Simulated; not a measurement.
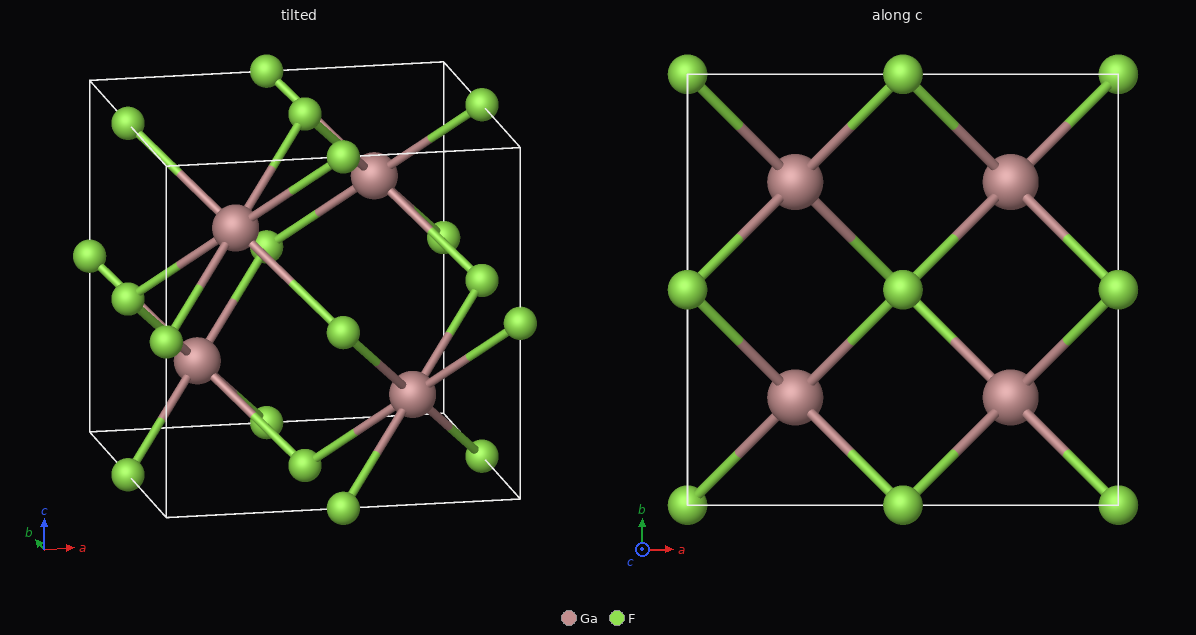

The image is a ball-and-stick drawing of a crystal, viewed slightly off an axis and along the c axis. The conventional unit cell is outlined; an atom on or near a face, edge or corner is repeated at each equivalent position. Cell: a = 5.46 Å, b = 5.46 Å, c = 5.46 Å, α = 90.00°, β = 90.00°, γ = 90.00°.

The structure was taken from a structure type filled with these elements by a generator (whether the compound takes this form wasn't checked). Earlier steps of the study may have refined or changed the cell and positions. A calculation with the program used it as input.

Q: Describe the crystal.

A: The solid is Ga2F3. The symmetry is that of Pn-3m (No. 224), on a primitive cubic lattice. One cell contains 4 Ga, 6 F, 10 atoms in all. About every Ga there are six F at about 2.4 Å. Each F has four Ga in a tetrahedral arrangement at about 2.4 Å. The bonds build a three-dimensional framework.

Level of theory and settings: DFT PBE, scalar-relativistic, plane waves, PAW, a 420 eV plane-wave basis, an 8×8×8 sampling of the Brillouin zone, Gaussian smearing of 0.1 eV, no spin polarisation.

Q: Is it conducting or gapped at this level?

A: A metal: bands cross the Fermi level.

Q: How charged are the atoms, by the Bader scheme?

A: Ga +1.16 e; F -0.78 e.

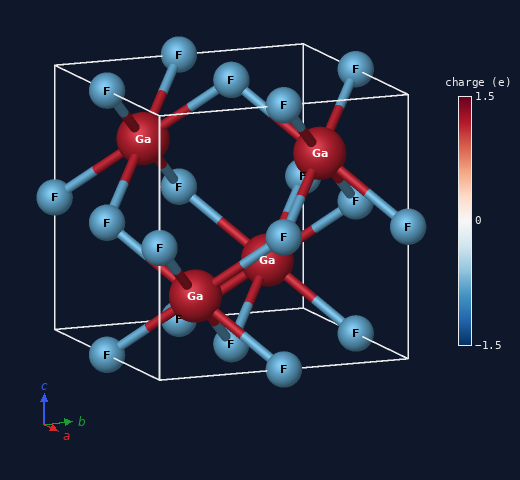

The atoms coloured by those charges. The run's cell of 10 atoms is drawn.

Q: Does this geometry sit at a stationary point of the energy?

A: Yes. All forces vanish to within 0.01 eV/Å. The pressure is 0.0 GPa, close to zero.

Timing: the PBE single point behind this (10 atoms in its input) needed 2.8 min (wall time) on one thread of Arm Neoverse V1, with a peak memory of 0.79 GiB. Launch command: `dft run input.yaml --threads 1 --pin off --max-ram 2048MiB --backend cpu --events-out ev --progress --plain --runs-dir out`. The host was shared, and the program was a development build.
